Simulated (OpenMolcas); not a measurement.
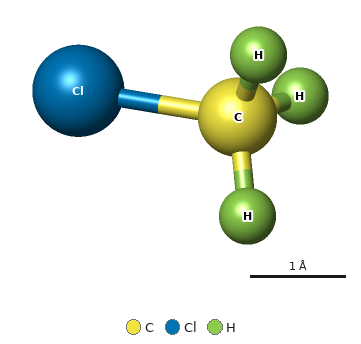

Figure 1. The input geometry (ball-and-stick view, seen at a tilt). Bond lengths as drawn: C–Cl 1.77 Å and C–H 1.09 Å.

**Single-point calculation, with input and output: CH3Cl (charge +1)**

The run: single-point calculation of CH3Cl, charge +1, multiplicity 2. Method and program: CASSCF/STO-3G (OpenMolcas 26.06).

The geometry is that of the parent species in another charge or spin state. The geometry comes from this level: PBE0-D4/def2-TZVP.

**Input**
```
&gateway
baslib
$CurrDir
coord
5
angstrom
C       -0.120900       0.010000       0.051300
Cl       1.469400      -0.290800      -0.672500
H       -0.284800      -0.715400       0.844700
H       -0.880000      -0.097100      -0.720100
H       -0.133800       1.019700       0.455100
basis
STO-3G
group
NoSym
&seward
&rasscf
fileorb
$CurrDir/step1.RasOrb
spin
2
nactel
3 0 0
inactive
11
ras2
3
orblisting
Nothing
orbappear
Compact
```

Machine: 1 thread of Arm Neoverse V2, 24 GiB of memory available, shared host.

Launched with:
```bash
export MOLCAS_MEM=1860
pymolcas step2.input > step2.log
```

**The program's output**
```
--- Start Module: gateway ---

                                              &GATEWAY

                       available to each process: 1.9 GB of memory, 1 thread

 Basis Set     1 Label: C.STO-3G
 Basis set is read from library:.
 basistype.tbl is not found

 Basis Set     2 Label: CL.STO-3G
 Basis set is read from library:.
 basistype.tbl is not found

 Basis Set     3 Label: H.STO-3G
 Basis set is read from library:.
 basistype.tbl is not found

++    Symmetry information:
      ---------------------

                    Character Table for C1

                             E
                    a        1  x, y, xy, Rz, z, xz, Ry, yz, Rx, I
--

++    Basis set information:
      ----------------------

      Basis set label: C.STO-3G.........

      Electronic valence basis set:
      ------------------
      Associated Effective Charge   6.000000 au
      Associated Actual Charge      6.000000 au
      Nuclear Model: Point charge

      Shell  nPrim  nBasis  Cartesian Spherical Contaminant
         s       6       2        X
         p       3       1        X

      Basis set label: CL.STO-3G.........

      Electronic valence basis set:
      ------------------
      Associated Effective Charge  17.000000 au
      Associated Actual Charge     17.000000 au
      Nuclear Model: Point charge

      Shell  nPrim  nBasis  Cartesian Spherical Contaminant
         s       9       3        X
         p       6       2        X

      Basis set label: H.STO-3G.........

      Electronic valence basis set:
      ------------------
      Associated Effective Charge   1.000000 au
      Associated Actual Charge      1.000000 au
      Nuclear Model: Point charge

      Shell  nPrim  nBasis  Cartesian Spherical Contaminant
         s       3       1        X
--

++    Molecular structure info:
      -------------------------

                    ************************************************
                    **** Cartesian Coordinates / bohr, angstrom ****
                    ************************************************

     Center  Label                x              y              z                     x              y              z
        1      C1              -0.228468       0.018897       0.096943             -0.120900       0.010000       0.051300
        2      CL2              2.776764      -0.549532      -1.270841              1.469400      -0.290800      -0.672500
        3      H3              -0.538194      -1.351910       1.596252             -0.284800      -0.715400       0.844700
        4      H4              -1.662959      -0.183492      -1.360792             -0.880000      -0.097100      -0.720100
        5      H5              -0.252845       1.926954       0.860014             -0.133800       1.019700       0.455100

                    ***************************************
                    *    InterNuclear Distances / bohr    *
                    ***************************************

               1 C1            2 CL2           3 H3            4 H4            5 H5
    1 C1       0.000000
    2 CL2      3.350427        0.000000
    3 H3       2.054987        4.455668        0.000000
    4 H4       2.055168        4.455694        3.372596        0.000000
    5 H5       2.055128        4.455565        3.372598        3.372593        0.000000

                    *******************************************
                    *    InterNuclear Distances / angstrom    *
                    *******************************************

               1 C1            2 CL2           3 H3            4 H4            5 H5
    1 C1       0.000000
    2 CL2      1.772970        0.000000
    3 H3       1.087452        2.357838        0.000000
    4 H4       1.087548        2.357852        1.784701        0.000000
    5 H5       1.087527        2.357783        1.784702        1.784699        0.000000

                    **************************************
                    *    Valence Bond Angles / degree    *
                    **************************************
                          Atom centers                 Phi
                      3 H3       1 C1       4 H4       110.28
                      3 H3       1 C1       5 H5       110.28
                      4 H4       1 C1       5 H5       110.27
--

            Nuclear Potential Energy             51.53828714 au

--- Stop Module: gateway /rc=_RC_ALL_IS_WELL_ ---

--- Start Module: seward ---

                                              &SEWARD

                       available to each process: 1.9 GB of memory, 1 thread

               SEWARD will generate:
                  Multipole Moment integrals up to order  2
                  Kinetic Energy integrals
                  Nuclear Attraction integrals (point charge)
                  One-Electron Hamiltonian integrals
                  Velocity integrals
                  Orbital angular momentum around (  1.8380  -0.3720  -0.8436 )
                  Velocity quadrupole around (  1.8380  -0.3720  -0.8436 )
                  Two-Electron Repulsion integrals

                   Integrals are discarded if absolute value <: 1.00E-14
                   Integral cutoff threshold is set to       <: 1.00E-16

            Nuclear Potential Energy             51.53828714 au

      Basis set specifications :
      Symmetry species         a
      Basis functions           17

--- Stop Module: seward /rc=_RC_ALL_IS_WELL_ ---

--- Start Module: rasscf ---

                                              &RASSCF

                       available to each process: 1.9 GB of memory, 1 thread

      Header of the ONEINT file:
      --------------------------

      OrdInt status: non-squared

      Cartesian coordinates in angstrom:
      -----------------------------------------------------
      No.  Label        X            Y            Z
      -----------------------------------------------------
       1   C1        -0.12090000   0.01000000   0.05130000
       2   CL2        1.46940000  -0.29080000  -0.67250000
       3   H3        -0.28480000  -0.71540000   0.84470000
       4   H4        -0.88000000  -0.09710000  -0.72010000
       5   H5        -0.13380000   1.01970000   0.45510000
      -----------------------------------------------------
      Nuclear repulsion energy =   51.53828714

++    Wave function specifications:
      -----------------------------

      Number of closed shell electrons          22
      Number of electrons in active shells       3
      Max number of holes in RAS1 space          0
      Max nr of electrons in RAS3 space          0
      Number of inactive orbitals               11
      Number of active orbitals                  3
      Number of secondary orbitals               3
      Spin quantum number                      0.5
      State symmetry                             1
--

++    Orbital specifications:
      -----------------------

      Symmetry species                           1
                                                 a
      Frozen orbitals                            0
      Inactive orbitals                         11
      Active orbitals                            3
      RAS1 orbitals                              0
      RAS2 orbitals                              3
      RAS3 orbitals                              0
      Secondary orbitals                         3
      Deleted orbitals                           0
      Number of basis functions                 17
--

++    CI expansion specifications:
      ----------------------------

      Number of CSFs                             8
      Number of determinants                     9
      Number of root(s) required                 1
      Root chosen for geometry opt.              1
      CI root used                               1

      highest root included in the CI            1
      max. size of the explicit Hamiltonian      8
--

++    Optimization specifications:
      ----------------------------

      RASSCF algorithm: Conventional
      Maximum number of macro iterations       200
      Maximum number of SX iterations          100
      Threshold for RASSCF energy            1.000E-08
      Threshold for max MO rotation          1.000E-01
      Threshold for max BLB element          1.000E-04
      Level shift parameter                  5.000E-01
      Make Quasi-Newton update
--

      The MO-coefficients are taken from the file:
      step1.RasOrb
      Title: RASSCF canonical orbitals for CASPT2

      Total molecular charge    1.00

      ************************************************************************************************************************
      *                                            Wave function control section                                             *
      ************************************************************************************************************************

                                         RASSCF iterations: Energy and convergence statistics
                                         ----------------------------------------------------

          iter iter root      energy       change     param      element    value   shift minimum  type update hh:mm:ss
 Nr of preliminary CI iterations:   1
        1   1    5    1  -493.36782693    0.00E+00   1.16E-01*   7  14 1  5.64E-04*  0.24   0.00    SX    NO    0:00:00
        2   1    4    1  -493.36787952   -5.26E-05*  1.01E-01*  12  16 1 -2.45E-04*  0.24   0.00    SX    NO    0:00:00
        3   1    4    1  -493.36793959   -6.01E-05* -8.97E-02   14  17 1 -1.95E-04*  0.23   0.00    SX    NO    0:00:00
        4   1    5    1  -493.36804730   -1.08E-04*  1.17E-01*   9  14 1  3.67E-04*  0.24   0.00    SX    NO    0:00:00
        5   1    5    1  -493.36836191   -3.15E-04*  1.09E-01*   9  14 1  1.00E-03*  0.24   2.50    LS   YES    0:00:00
        6   1    6    1  -493.36879776   -4.36E-04*  1.05E-01*   9  14 1  1.42E-03*  0.24   2.50    LS   YES    0:00:00
        7   1    6    1  -493.36922822   -4.30E-04* -1.80E-01*  12  16 1  1.63E-03*  0.24   2.49    QN   YES    0:00:00
        8   1    6    1  -493.36969296   -4.65E-04* -7.77E-02   12  16 1  1.74E-03*  0.25   1.06    QN   YES    0:00:00
        9   1    6    1  -493.36993496   -2.42E-04* -8.41E-02   12  16 1  1.32E-03*  0.25   2.50    LS   YES    0:00:00
       10   1    7    1  -493.37028858   -3.54E-04* -8.90E-02   14  16 1  1.82E-03*  0.25   2.50    LS   YES    0:00:00
       11   1    7    1  -493.37069329   -4.05E-04* -2.94E-01*   7  12 1  2.33E-03*  0.26   2.50    QN   YES    0:00:00
       12   1    8    1  -493.37121495   -5.22E-04* -1.04E-01*  11  12 1  5.05E-03*  0.26   0.74    QN   YES    0:00:00
       13   1   17    1  -493.37255646   -1.34E-03*  2.59E-01*  11  12 1  5.38E-03*  0.26   2.50    QN   YES    0:00:00
       14   1    7    1  -493.37540737   -2.85E-03* -1.65E-01*  11  12 1  7.35E-03*  0.26   1.81    SX   YES    0:00:00
       15   1    7    1  -493.37971241   -4.31E-03* -1.30E-01*  11  12 1  6.13E-03*  0.26   2.21    LS   YES    0:00:00
       16   1    7    1  -493.38198797   -2.28E-03* -6.73E-02   11  14 1 -4.67E-03*  0.26   1.63    LS   YES    0:00:00
       17   1    7    1  -493.38244955   -4.62E-04*  1.22E-01*  11  14 1 -5.85E-03*  0.26   1.32    QN   YES    0:00:00
       18   1    7    1  -493.38207397    3.76E-04*  5.52E-02   11  14 1 -3.73E-03*  0.25   0.23    LS   YES    0:00:00
       19   1    6    1  -493.38241582   -3.42E-04*  3.43E-02   11  14 1 -4.71E-03*  0.25   1.69    LS   YES    0:00:00
       20   1    7    1  -493.38248587   -7.01E-05*  3.85E-02   11  14 1 -5.30E-03*  0.25   1.13    QN   YES    0:00:00
       21   1    7    1  -493.38238856    9.73E-05*  1.97E-02   11  14 1 -2.11E-03*  0.25   0.22    LS   YES    0:00:00
       22   1    7    1  -493.38248119   -9.26E-05* -2.59E-02   11  14 1 -3.75E-03*  0.25   1.53    SX   YES    0:00:00
       23   1    6    1  -493.38255579   -7.46E-05* -1.53E-02   11  14 1 -1.68E-03*  0.25   1.61    LS   YES    0:00:00
       24   1    6    1  -493.38256848   -1.27E-05*  6.48E-03    9  14 1 -6.67E-04*  0.26   1.04    QN   YES    0:00:00
       25   1    6    1  -493.38257091   -2.43E-06* -4.63E-03   12  16 1  2.93E-04*  0.26   0.95    QN   YES    0:00:00
       26   1    6    1  -493.38256878    2.13E-06* -4.10E-03   12  16 1  3.55E-04*  0.26  -0.28    LS   YES    0:00:00
       27   1    6    1  -493.38257081   -2.02E-06* -3.35E-03   12  16 1  3.00E-04*  0.26   1.45    QN   YES    0:00:00
       28   1    6    1  -493.38257164   -8.34E-07*  3.37E-03   12  16 1  2.43E-04*  0.26   1.84    QN   YES    0:00:00
       29   1    6    1  -493.38257237   -7.27E-07*  1.99E-03    9  13 1 -1.89E-04*  0.26   1.69    QN   YES    0:00:00
       30   1    5    1  -493.38257288   -5.08E-07* -1.52E-03    9  13 1 -1.93E-04*  0.26   1.78    QN   YES    0:00:00
       31   1    5    1  -493.38257337   -4.89E-07* -2.89E-03    9  13 1 -1.99E-04*  0.26   2.27    QN   YES    0:00:00
       32   1    6    1  -493.38257423   -8.65E-07* -7.02E-03    9  13 1 -2.10E-04*  0.26   2.50    QN   YES    0:00:00
       33   1    6    1  -493.38257607   -1.84E-06* -1.61E-02   12  16 1 -3.01E-04*  0.26   2.50    QN   YES    0:00:00
       34   1    6    1  -493.38257996   -3.89E-06* -2.30E-02   12  17 1  5.27E-04*  0.26   2.50    LS   YES    0:00:00
       35   1    6    1  -493.38258188   -1.91E-06*  1.13E-02   12  17 1  9.48E-04*  0.26   0.97    QN   YES    0:00:00
       36   1    6    1  -493.38258773   -5.86E-06*  1.36E-01*  12  17 1  9.11E-04*  0.26   2.50    QN   YES    0:00:00
       37   1    7    1  -493.38263126   -4.35E-05*  8.81E-02   11  17 1 -1.15E-03*  0.26   1.34    QN   YES    0:00:00
       38   1    8    1  -493.38264429   -1.30E-05*  1.03E-01*  11  13 1 -7.42E-04*  0.26   2.50    LS   YES    0:00:00
       39   1    9    1  -493.38264138    2.91E-06*  3.85E-03   11  17 1  1.34E-03*  0.26   0.35    SX   YES    0:00:00
       40   1    8    1  -493.38265234   -1.10E-05*  2.46E-02   11  13 1 -6.61E-04*  0.26   2.09    QN   YES    0:00:00
       41   1    7    1  -493.38266348   -1.11E-05*  7.49E-03   11  17 1 -5.09E-04*  0.26   1.06    QN   YES    0:00:00
       42   1    7    1  -493.38266448   -9.98E-07*  7.89E-03   11  17 1 -2.78E-04*  0.26   2.07    LS   YES    0:00:00
       43   1    7    1  -493.38266478   -3.07E-07* -8.42E-04   12  17 1 -1.38E-04*  0.26   0.90    QN   YES    0:00:00
       44   1    6    1  -493.38266491   -1.27E-07* -4.30E-04   12  17 1 -7.99E-05   0.26   1.51    LS   YES    0:00:00
       45   1    6    1  -493.38266492   -1.47E-08*  8.45E-04   12  17 1 -5.03E-05   0.26   0.93    QN   YES    0:00:00
       46   1    5    1  -493.38266494   -1.50E-08*  1.76E-04    8  13 1 -1.32E-05   0.26   1.47    QN   YES    0:00:00
       47   1    5    1  -493.38266494   -3.08E-09   6.05E-05   12  17 1  6.19E-06   0.26   1.20    QN   YES    0:00:00
      Convergence after 47 iterations
       48   1    5    1  -493.38266494   -5.05E-10   6.05E-05   12  17 1  6.39E-06   0.26   1.20    QN   YES    0:00:00

      ************************************************************************************************************************
                                                      Wave function printout:
                       occupation of active orbitals, and spin coupling of open shells (u,d: Spin up or down)
      ************************************************************************************************************************

      Note: transformation to natural orbitals
      has been made, which may change the order of the CSFs.

      printout of CI-coefficients larger than  0.05 for root  1
      energy=    -493.382665
      conf/sym  111     Coeff  Weight
             1  2u0   0.99556 0.99115
             8  0u2   0.09407 0.00885

      Natural orbitals and occupation numbers for root  1
      sym 1:   1.982296   1.000000   0.017704

      ************************************************************************************************************************
      *                                                    Final results                                                     *
      ************************************************************************************************************************

++    Final optimization conditions:
      ------------------------------

      Average CI energy                            -493.38266494
      RASSCF energy for state  1                   -493.38266494
      Super-CI energy                                -0.00000000
      RASSCF energy change                           -0.00000000
      Max change in MO coefficients              -8.124E-05
      Max non-diagonal density matrix element     6.051E-05
      Maximum BLB matrix element                  6.394E-06
      (orbital pair  12,  17 in symmetry   1)
      Norm of electronic gradient            9.734E-06
--

      Final state energy(ies):
      ------------------------

::    RASSCF root number  1 Total energy:   -493.38266494
      Von Neumann Entropy (Root   1) =  0.57308

      Mulliken population analysis for root number:  1
      -----------------------------------------------

++    Molecular charges:
      ------------------

      Mulliken charges per centre
      ---------------------------

                C1      CL2     H3      H4      H5
      Total    6.1335 16.4607  0.8171  0.7943  0.7943

      N-E     -0.1335  0.5393  0.1829  0.2057  0.2057

      Total electronic charge=   25.000000

      Total            charge=    1.000000
--

      Expectation values of various properties for root number:  1
      -----------------------------------------------------------

++    Molecular properties:
      ---------------------

      Charge (e):
                      =    1.0000
      Dipole Moment (debye):
      Origin of the operator (angstrom)=    0.9726   -0.1968   -0.4464
                   X= -1.9883E+00               Y=  4.5640E-01               Z=  8.2861E-01           Total=  2.2018E+00
      Center of Charge (angstrom)
                     X=    0.55867712               Y=   -0.10181285               Z=   -0.27389146
      Quadrupole Moment (debye*angstrom):
      Origin of the operator (angstrom)=    0.9726   -0.1968   -0.4464
                  XX= -1.2697E+01              XY= -3.9828E-01              XZ= -1.1744E+00              YY= -1.6068E+01
                  YZ=  1.1322E+00              ZZ= -1.5474E+01
      In traceless form (debye*angstrom)
                  XX=  3.0736E+00              XY= -5.9742E-01              XZ= -1.7616E+00              YY= -1.9821E+00
                  YZ=  1.6983E+00              ZZ= -1.0915E+00
--

      Mulliken spin population analysis for root number:  1
      ---------------------------------------------------

++    Molecular charges:
      ------------------

      Mulliken spin population per centre
      ---------------------------

                C1      CL2     H3      H4      H5
      Total    0.0180  0.9567 -0.0024  0.0139  0.0139

      Total electronic spin=    1.000000
--

      Average orbitals are written to the RASORB file
      Natural orbitals for root   1 are written to the RASORB.1 file
      Spin density orbitals for root   1 are written to the SPDORB.1 file

--- Stop Module: rasscf /rc=_RC_ALL_IS_WELL_ ---
--- Module rasscf spent 1 second ---

.##################.
.# Happy landing! #.
.##################.

    Timing: Wall=2.00 User=1.58 System=0.41
```

**Summary**

| quantity | value |
| --- | --- |
| outcome | converged |
| total energy | −493.382665 hartree |
| CASSCF energy | −493.382665 hartree |
| basis functions | 17 |
| wall time | 2.2 s |
| peak memory | 0.37 GiB |

**Remarks**

The record of the run, not the program, notes: an active orbital turned away from the chosen space.
